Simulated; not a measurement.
# Relaxation around a Ga vacancy in GaN

A Ga vacancy in GaN, a crystal with space group F4̄3m: neutral, in a supercell of 35 atoms whose total spin moment was set to 3 μB. The atoms were relaxed with r²SCAN.

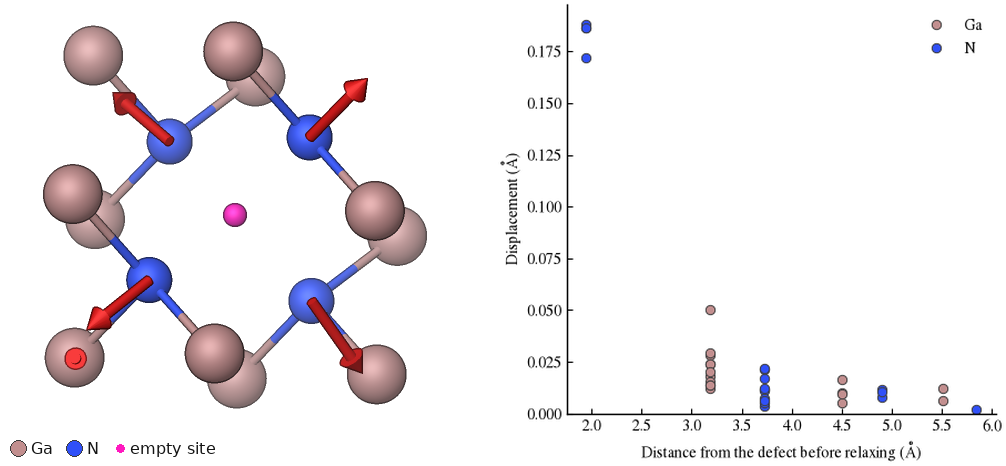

Left: the surroundings of the defect before relaxing, with arrows 8 times as long as the displacements. Right: how far each atom moves.

The nearest neighbours of the empty site are four N. Their distance from it grows from 1.95 to 2.13 Å on average. The largest displacement is 0.19 Å; beyond 3.2 Å, half the shortest distance between a defect and its periodic image, no atom moves by more than 0.03 Å.

The run (relaxation of atoms, r2SCAN, spin-polarised, Ga17N18, 35 atoms, k-mesh 1×1×1, cutoff 500 eV) took 1.7 min on 8 threads of Arm Neoverse N1, shared host.
